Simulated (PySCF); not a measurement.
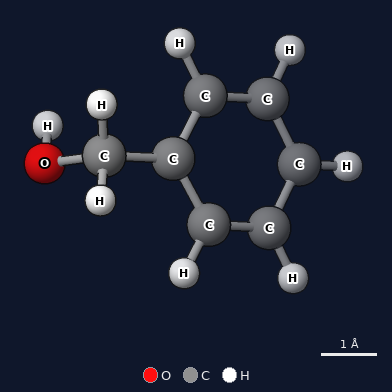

This is the input geometry for a relaxation of C$_{7}$H$_{8}$O. The picture is a ball-and-stick view, seen at a tilt.

The start comes from GFN2-xTB. Its atoms were then displaced at random by about 0.01 Å.

These are results of PBE0-D3(BJ)/def2-SVP geometry optimisation, gas phase in PySCF 2.14.0, density-fitted response routines, not measurements.

```xyz
16

O    -2.6251   -0.3764   -0.9183
C    -2.0034   -0.4228    0.3312
C    -0.5369   -0.1644    0.2063
C     0.3959   -1.2020   -0.0509
C     1.7109   -0.9642   -0.2255
C     2.1957    0.3409   -0.1279
C     1.3391    1.3794    0.1330
C    -0.0061    1.1388    0.2953
H    -2.4280    0.4971   -1.3167
H    -2.4532    0.2998    1.0411
H    -2.1965   -1.4320    0.7096
H    -0.0123   -2.2113   -0.1132
H     2.3607   -1.7663   -0.4251
H     3.2374    0.5329   -0.2486
H     1.6999    2.3811    0.2056
H    -0.6972    1.9669    0.5149
```

### What does the optimiser find from here?

After 21 geometry steps the energy has fallen by 24.1 kJ/mol. The atom that moves furthest after the best rigid fit is H9 (1.35 Å). Largest moves by element: H 1.35 Å, O 0.84 Å, C 0.34 Å. Some distances before and after: C4–C5 1.348 → 1.393 Å, C5–H13 1.051 → 1.093 Å, C6–H14 1.066 → 1.093 Å, C6–C7 1.371 → 1.395 Å. Bond angles that change, for instance: O1–C2–C3 110.9° → 113.8°, C4–C3–C8 116.1° → 118.9°, C3–C4–H12 116.2° → 118.7°. Among other motions, torsion angles change about C2–C3 by about 60°. Cost: 2.2 min on 1 thread of Intel(R) Xeon(R) 6975P-C, with other jobs on the host.

Step by step:

```tsv
step	E − E(0), kJ/mol
0	0.00
1	-15.81
2	-17.01
3	-16.98
4	-17.60
5	-17.74
6	-17.98
7	-18.24
8	-18.59
9	-19.09
10	-19.82
11	-20.90
12	-21.11
13	-21.85
14	-22.41
15	-23.31
16	-23.58
17	-23.59
18	-24.00
19	-24.04
20	-24.09
21	-24.10
```

Final geometry:

```xyz
16

O    -2.5705   -1.1480   -0.5857
C    -2.0325   -0.2216    0.3147
C    -0.5450   -0.0157    0.1611
C     0.2604   -1.0508   -0.3243
C     1.6376   -0.8781   -0.4475
C     2.2282    0.3311   -0.0828
C     1.4319    1.3687    0.4011
C     0.0543    1.1963    0.5176
H    -2.3665   -0.8420   -1.4766
H    -2.5432    0.7608    0.2604
H    -2.2435   -0.6206    1.3219
H    -0.2117   -1.9943   -0.6082
H     2.2551   -1.6951   -0.8293
H     3.3079    0.4673   -0.1802
H     1.8861    2.3222    0.6816
H    -0.5677    2.0175    0.8868
```

The end point in the same view:

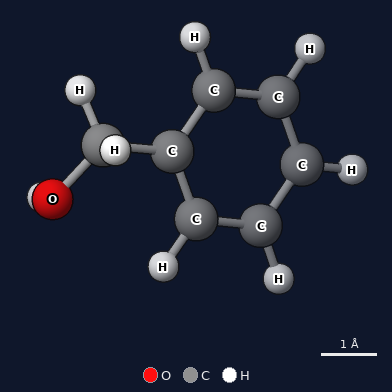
